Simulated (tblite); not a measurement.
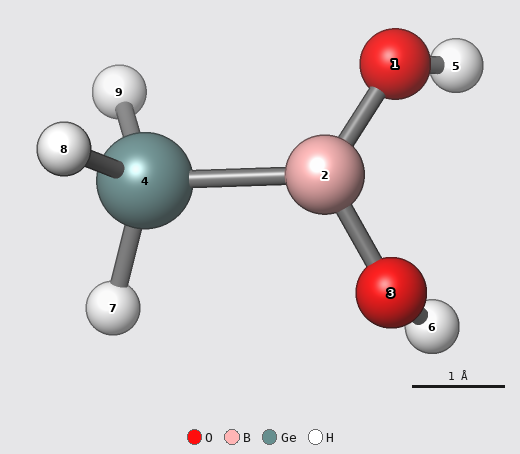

Figure 1. The starting structure (ball-and-stick view, seen at a tilt; atoms are numbered from 1 in the order of the input). Sticks mark near contacts.

**GeBH$_{5}$O$_{2}$: geometry relaxation**

System: GeBH$_{5}$O$_{2}$, SMILES O[B](O)[GeH3].
Method: GFN2-xTB geometry optimisation, gas phase (tblite 0.8.0).

The program's output
```
step      E/eV     max force
  0    -377.05523    4.652
  1    -377.50991    2.639
  2    -377.76805    2.032
  3    -377.85005    0.986
  4    -377.93935    0.892
  5    -378.05469    1.321
  6    -378.13858    1.569
  7    -378.22695    1.577
  8    -378.28451    1.025
  9    -378.36188    0.632
 10    -378.40050    0.501
 11    -378.42704    0.390
 12    -378.44221    0.411
 13    -378.45366    0.446
 14    -378.46849    0.468
 15    -378.50321    0.406
 16    -378.52595    0.483
 17    -378.54447    0.352
 18    -378.55468    0.313
 19    -378.56240    0.277
 20    -378.56910    0.500
 21    -378.57684    0.412
 22    -378.58497    0.276
 23    -378.59227    0.170
 24    -378.59528    0.182
 25    -378.60178    0.194
 26    -378.60604    0.159
 27    -378.60906    0.141
 28    -378.61036    0.114
 29    -378.61147    0.119
 30    -378.61300    0.147
 31    -378.61460    0.125
 32    -378.61572    0.115
 33    -378.61624    0.092
 34    -378.61656    0.064
 35    -378.61689    0.076
 36    -378.61719    0.052
 37    -378.61740    0.037
 38    -378.61750    0.022
 39    -378.61754    0.018
 40    -378.61757    0.017
 41    -378.61760    0.026
 42    -378.61765    0.032
 43    -378.61769    0.023
 44    -378.61770    0.007
```

Trajectory as extended XYZ (Å, eV, eV/Å), 12 of the 45 frames kept, from step=0 to step=44
```
9
Properties=species:S:1:pos:R:3:forces:R:3 step=0 energy=-377.05523
O     0.4229   -1.5114   -0.4510    1.3880  -0.0610   3.0220
B     0.8136   -1.8947    0.9523   -4.0920  -1.0720  -1.9360
O     0.0783   -3.0294    1.5481    1.6500   2.0340  -0.5010
Ge    1.2543   -0.3570    2.2029    0.7540  -0.6190  -0.4180
H    -0.4586   -1.5812   -0.8045   -0.0110  -0.6950   0.1840
H    -0.8735   -3.0992    1.6090    0.2640   0.0750  -0.6110
H     0.6001   -0.5936    3.5412    0.1810   0.1410  -0.1710
H     2.7477   -0.2402    2.4041   -0.2960   0.3670   0.2580
H     0.7291    0.9421    1.6459    0.1630  -0.1710   0.1730
9
Properties=species:S:1:pos:R:3:forces:R:3 step=4 energy=-377.93935
O     0.4167   -1.4866   -0.3585    0.1760   0.3750   0.7200
B     0.6406   -1.8859    0.9166   -0.3190   0.3230   0.0070
O     0.0985   -2.9573    1.5549    0.2410   0.3760   0.1810
Ge    1.2862   -0.4184    2.1569    0.1990   0.0160   0.0200
H    -0.4087   -1.6406   -0.7918   -0.3480  -0.6570  -0.4930
H    -0.8330   -3.1136    1.5540   -0.4190  -0.4590  -0.4760
H     0.6230   -0.5790    3.5205    0.2600   0.0790  -0.2710
H     2.7403   -0.2060    2.4295   -0.0310   0.2090   0.1520
H     0.7501    0.9227    1.6660    0.2400  -0.2630   0.1600
9
Properties=species:S:1:pos:R:3:forces:R:3 step=8 energy=-378.28451
O     0.3050   -1.3793   -0.2823   -0.8180  -0.2730  -0.5540
B     0.5055   -1.7969    0.9634    0.6720   0.0090   0.3640
O     0.0416   -2.8721    1.6236   -0.7030   0.0730  -0.0370
Ge    1.3592   -0.4454    2.1401   -0.1320   0.1380   0.0920
H    -0.3456   -1.8191   -0.8501    0.3100   0.0240   0.0880
H    -0.8193   -3.2312    1.3976    0.2120  -0.3480  -0.2720
H     0.7002   -0.5506    3.4556   -0.0470  -0.0750   0.4550
H     2.7447   -0.1310    2.4854    0.5120  -0.0010   0.0250
H     0.8225    0.8610    1.7147   -0.0050   0.4530  -0.1600
9
Properties=species:S:1:pos:R:3:forces:R:3 step=12 energy=-378.44221
O     0.2032   -1.3816   -0.2685    0.4050   0.0540   0.0420
B     0.5064   -1.7861    0.9788   -0.3790   0.0800   0.0060
O    -0.0662   -2.8094    1.6406    0.2130   0.0730   0.1550
Ge    1.3774   -0.4111    2.1670   -0.1120   0.1650   0.1200
H    -0.3221   -1.9028   -0.8726   -0.1940  -0.1840   0.0240
H    -0.7836   -3.3289    1.2816    0.0010  -0.1090  -0.2800
H     0.7263   -0.5524    3.5132    0.1380   0.0580   0.0340
H     2.8185   -0.1119    2.5023   -0.2010  -0.1780  -0.1620
H     0.8537    0.9195    1.7056    0.1290   0.0410   0.0620
9
Properties=species:S:1:pos:R:3:forces:R:3 step=16 energy=-378.52595
O     0.2432   -1.4155   -0.2950   -0.0680  -0.1520   0.4540
B     0.4101   -1.7336    1.0097    0.2950   0.0430  -0.0080
O    -0.1145   -2.7975    1.6564   -0.0310   0.2780  -0.3520
Ge    1.3294   -0.3713    2.1923   -0.0750   0.0400   0.0160
H    -0.3332   -1.9631   -0.8301   -0.0060  -0.0820  -0.1050
H    -0.7028   -3.3744    1.1645    0.0040  -0.1350   0.0110
H     0.7752   -0.5308    3.5783    0.0530   0.1750  -0.0250
H     2.8026   -0.1674    2.4530   -0.2110  -0.1920  -0.1770
H     0.9037    0.9890    1.7190    0.0390   0.0240   0.1860
9
Properties=species:S:1:pos:R:3:forces:R:3 step=20 energy=-378.56910
O     0.2606   -1.4534   -0.2795   -0.1510   0.1950  -0.4350
B     0.4020   -1.7073    1.0276   -0.0650  -0.1420   0.0060
O    -0.1547   -2.7736    1.6240    0.0920  -0.0300   0.4170
Ge    1.2800   -0.3399    2.2105   -0.0480  -0.0030  -0.0050
H    -0.3351   -2.0016   -0.8058    0.2500   0.0410   0.1080
H    -0.6448   -3.4077    1.1030   -0.1000  -0.1130  -0.1300
H     0.8104   -0.4824    3.6233   -0.0250   0.1460  -0.0210
H     2.7577   -0.2458    2.3831    0.0750  -0.1030  -0.0880
H     0.9377    1.0470    1.7620   -0.0280   0.0090   0.1490
9
Properties=species:S:1:pos:R:3:forces:R:3 step=24 energy=-378.59528
O     0.2543   -1.4349   -0.2876   -0.0530  -0.0600   0.1310
B     0.3815   -1.7075    1.0260   -0.1220   0.1060   0.0610
O    -0.1655   -2.7790    1.6331    0.0640  -0.0320  -0.1500
Ge    1.2504   -0.3354    2.2094    0.0530   0.0360   0.0350
H    -0.2997   -2.0309   -0.7962    0.0690  -0.0250  -0.1670
H    -0.6197   -3.4206    1.0789   -0.0220  -0.0170   0.0930
H     0.8259   -0.4197    3.6343   -0.0440  -0.0030   0.0620
H     2.7355   -0.3097    2.3259    0.0920  -0.0600  -0.0480
H     0.9510    1.0731    1.8242   -0.0360   0.0550  -0.0180
9
Properties=species:S:1:pos:R:3:forces:R:3 step=28 energy=-378.61036
O     0.2242   -1.4280   -0.2774    0.0000   0.0610   0.0010
B     0.3287   -1.6830    1.0399    0.0210  -0.0040   0.0060
O    -0.1679   -2.7897    1.6232    0.0560   0.0370   0.0920
Ge    1.2449   -0.3211    2.2196   -0.0870  -0.0010  -0.0070
H    -0.2474   -2.0625   -0.8232    0.0380   0.0180  -0.0470
H    -0.6029   -3.4412    1.0692   -0.0420  -0.0500   0.0040
H     0.8341   -0.3791    3.6544    0.0370  -0.0540   0.0220
H     2.7410   -0.3614    2.2802   -0.0600  -0.0160  -0.0150
H     0.9592    1.1013    1.8621    0.0370   0.0100  -0.0560
9
Properties=species:S:1:pos:R:3:forces:R:3 step=32 energy=-378.61572
O     0.2177   -1.4139   -0.2726   -0.0060   0.0270  -0.0050
B     0.3237   -1.6809    1.0421   -0.0190  -0.0390  -0.0360
O    -0.1444   -2.7959    1.6323   -0.0960  -0.0490  -0.0390
Ge    1.2245   -0.3192    2.2196    0.0250   0.0440   0.0290
H    -0.2178   -2.0491   -0.8474    0.0190   0.0100   0.0160
H    -0.6131   -3.4443    1.0965    0.0820   0.0350   0.0590
H     0.8388   -0.3857    3.6619    0.0200  -0.0210  -0.0070
H     2.7206   -0.3827    2.2614   -0.0430   0.0040   0.0010
H     0.9639    1.1069    1.8543    0.0190  -0.0110  -0.0190
9
Properties=species:S:1:pos:R:3:forces:R:3 step=36 energy=-378.61719
O     0.2174   -1.4116   -0.2716   -0.0140  -0.0080  -0.0130
B     0.3104   -1.6772    1.0442    0.0040   0.0330   0.0230
O    -0.1575   -2.7934    1.6320   -0.0130   0.0090   0.0110
Ge    1.2143   -0.3110    2.2242   -0.0350  -0.0300  -0.0230
H    -0.2079   -2.0538   -0.8467    0.0220   0.0270   0.0070
H    -0.5965   -3.4547    1.0911    0.0090  -0.0200   0.0060
H     0.8513   -0.3846    3.6720    0.0010   0.0040  -0.0190
H     2.7061   -0.3960    2.2488    0.0270   0.0030   0.0020
H     0.9763    1.1177    1.8542   -0.0010  -0.0180   0.0040
9
Properties=species:S:1:pos:R:3:forces:R:3 step=40 energy=-378.61757
O     0.2131   -1.4072   -0.2700    0.0140   0.0050   0.0080
B     0.3044   -1.6746    1.0456   -0.0030  -0.0020  -0.0020
O    -0.1602   -2.7922    1.6337   -0.0060   0.0050   0.0040
Ge    1.2119   -0.3132    2.2222    0.0140   0.0000   0.0020
H    -0.1994   -2.0520   -0.8500   -0.0090   0.0030  -0.0090
H    -0.5935   -3.4592    1.0950    0.0060  -0.0070   0.0030
H     0.8536   -0.3844    3.6700   -0.0070   0.0010   0.0020
H     2.7056   -0.3975    2.2471   -0.0020  -0.0060  -0.0060
H     0.9783    1.1156    1.8544   -0.0080   0.0000  -0.0030
9
Properties=species:S:1:pos:R:3:forces:R:3 step=44 energy=-378.61770
O     0.2178   -1.4069   -0.2695   -0.0020  -0.0030  -0.0040
B     0.3041   -1.6746    1.0462    0.0010   0.0000   0.0030
O    -0.1632   -2.7903    1.6355    0.0000  -0.0020   0.0020
Ge    1.2121   -0.3135    2.2223    0.0060  -0.0050  -0.0010
H    -0.2006   -2.0465   -0.8514    0.0020   0.0030  -0.0020
H    -0.5899   -3.4625    1.0981   -0.0010  -0.0010  -0.0020
H     0.8517   -0.3844    3.6695    0.0010   0.0020   0.0040
H     2.7057   -0.4004    2.2442   -0.0040   0.0010   0.0010
H     0.9761    1.1144    1.8531   -0.0010   0.0030  -0.0010
```

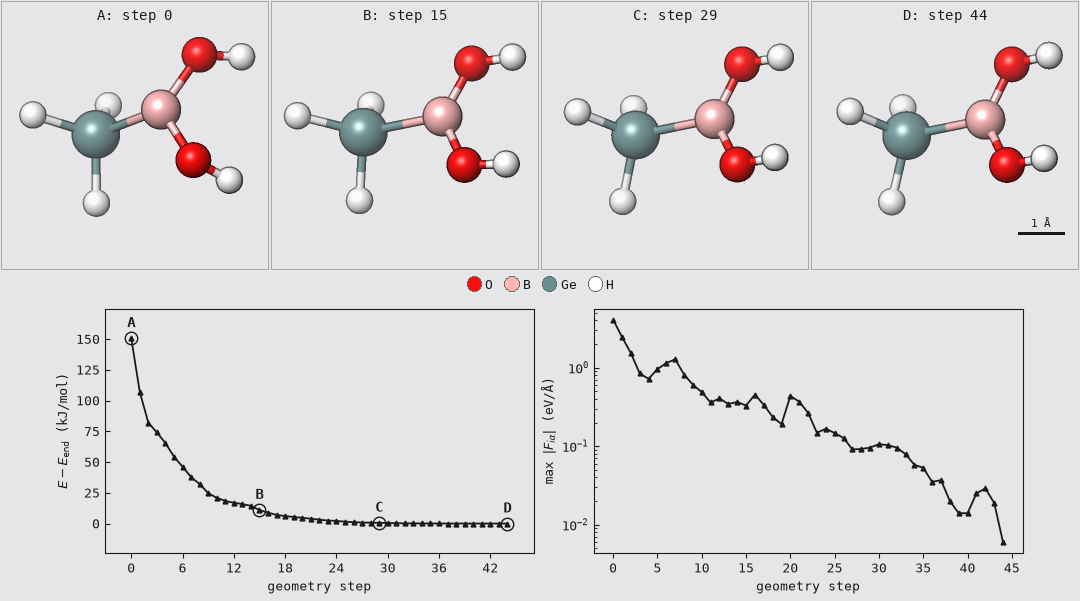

Figure 2. Frames of the relaxation (ball-and-stick view, seen at a tilt) above the curves, on which the letters mark them (steps are counted from 0).

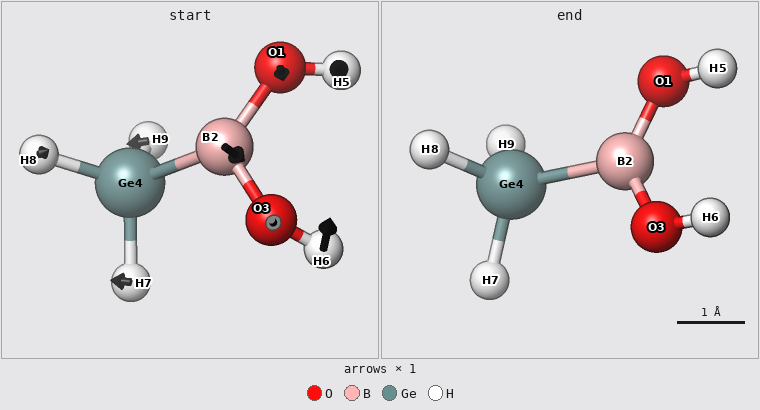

Figure 3. Before (left) and after (right) the relaxation, at one scale (ball-and-stick view, seen at a tilt). The black arrows give the displacements, at true length. The atom that moves furthest after the best rigid fit is H6 (0.70 Å). By element the largest moves are H 0.70 Å, B 0.56 Å, O 0.34 Å, Ge 0.07 Å. Distances before and after: O1–B2 1.506 → 1.345 Å, B2–O3 1.478 → 1.346 Å, B2–Ge4 2.030 → 2.015 Å, Ge4–H7 1.508 → 1.493 Å. Among the angles that change: O1–B2–O3 116.2° → 124.8°, H7–Ge4–H8 108.8° → 102.9°, B2–Ge4–H7 109.5° → 115.1°. After 44 geometry steps the energy has fallen by 150.8 kJ/mol. The largest force component goes from 4.1 to 0.006 eV/Å. (Atoms are counted from 1 in the order of the input.)

The run was set up as follows.

The input
```
{"job": {"kind": "relax", "xc": "GFN2-xTB", "basis": "xTB"}, "charge": 0, "multiplicity": 1}
O      0.422919    -1.511446    -0.451018
B      0.813650    -1.894699     0.952334
O      0.078289    -3.029411     1.548081
Ge     1.254282    -0.356989     2.202861
H     -0.458649    -1.581227    -0.804501
H     -0.873530    -3.099242     1.609047
H      0.600070    -0.593583     3.541227
H      2.747719    -0.240184     2.404086
H      0.729055     0.942108     1.645926
```

The first line tells a small driver script what to run in tblite; the rest is the geometry in Å.

Command:
```bash
OMP_NUM_THREADS=1 python <driver script> task.json out
```

Results in brief

```tsv
quantity	value
outcome	converged
total energy	−378.6177 eV
hardware	1 CPU thread, shared host
wall time	0.52 s
peak memory	0.18 GiB
```

Hardware used: one thread of Arm Neoverse V1. The machine was shared with other jobs.
